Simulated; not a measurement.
# CsPbBr₃: crystal structure

CsPbBr₃ in the tetragonal space group I4/mcm; a = 7.932 Å and c = 11.768 Å. This is the relaxed structure, by LDA.

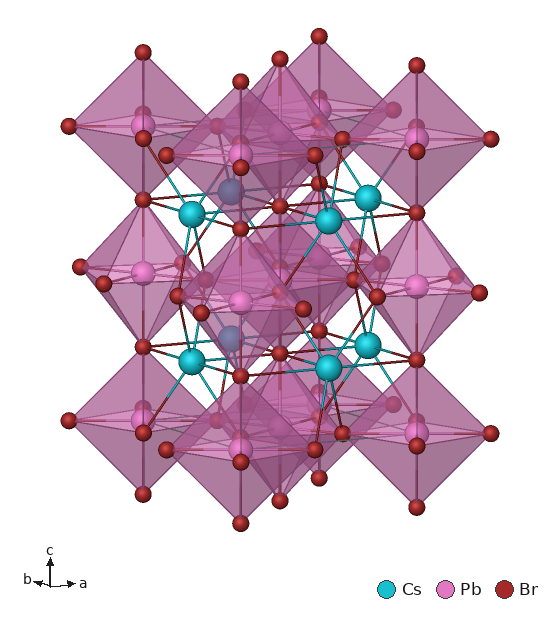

The Pb atoms sit inside the shaded polyhedra. The frame is the conventional cell. Atoms beyond the cell are drawn where they complete the neighbours of those inside.

Each Cs has eight Br neighbours, four at 3.55 Å and four at 3.97 Å. Each Pb has six Br neighbours, 2.92–2.94 Å away, at the corners of an octahedron. The PbBr₆ octahedra share corners with one another. The bonds link all atoms into one three-dimensional net.

With 4 formula units in a cell of 740.4 Å³ the density is 5.20 g/cm³. The structure was constructed for the calculation and doesn't come from an experiment.

Cost of the run (cell relaxation, LDA, CsPbBr3, 10 atoms, k-mesh 8×8×8, cutoff 420 eV): 86 s of wall time on 4 threads of Intel Xeon Platinum 8488C (Sapphire Rapids), shared host.
